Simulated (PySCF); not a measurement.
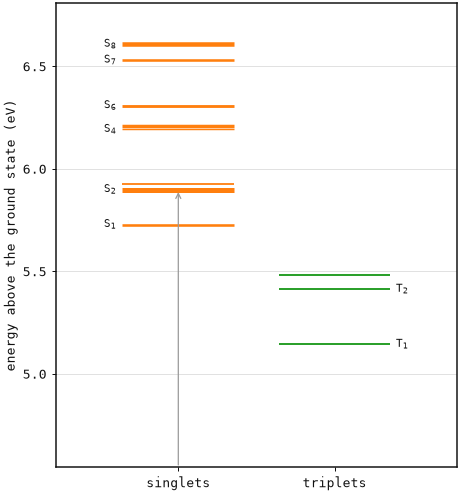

State diagram of C₅H₉AlS, SMILES C#CC[S@+]1C[CH2][AlH2-]1, singlet. Vertical TDDFT excitations, PBE0/def2-SVPD with PySCF 2.14.0, at a GFN2-xTB geometry (no frequency check), gas phase. Triplets in the Tamm-Dancoff approximation; only the lowest 8 singlets and 3 triplets were computed. Thicker singlet lines are brighter; the arrow marks the brightest. S0, at zero, lies below the range drawn.

What are the energy, strength and character of the state that the arrow marks?

S2 at 5.90 eV (210 nm), f = 0.014, mainly HOMO → LUMO+1 (65 %) (S3 lies within 0.06 eV, too close to order).

What is the vertical gap between S1 and T1?

0.59 eV: S1 at 5.73 eV, T1 at 5.14 eV.

How many of the triplet levels drawn lie below S1?

3 of 3 (T1 5.14 eV, T2 5.41 eV, T3 5.48 eV; S1 5.73 eV).

Note: the tight-binding geometry is rougher than a DFT one and adds to the error; one conformer of a flexible molecule; core orbitals are frozen in the response.

Cost: the TDDFT PBE0/def2-SVPD run behind this (16 atoms in its input) took 79 s of wall time on one thread of Arm Neoverse N1, with a peak memory of 0.88 GiB. The host was shared with other jobs.
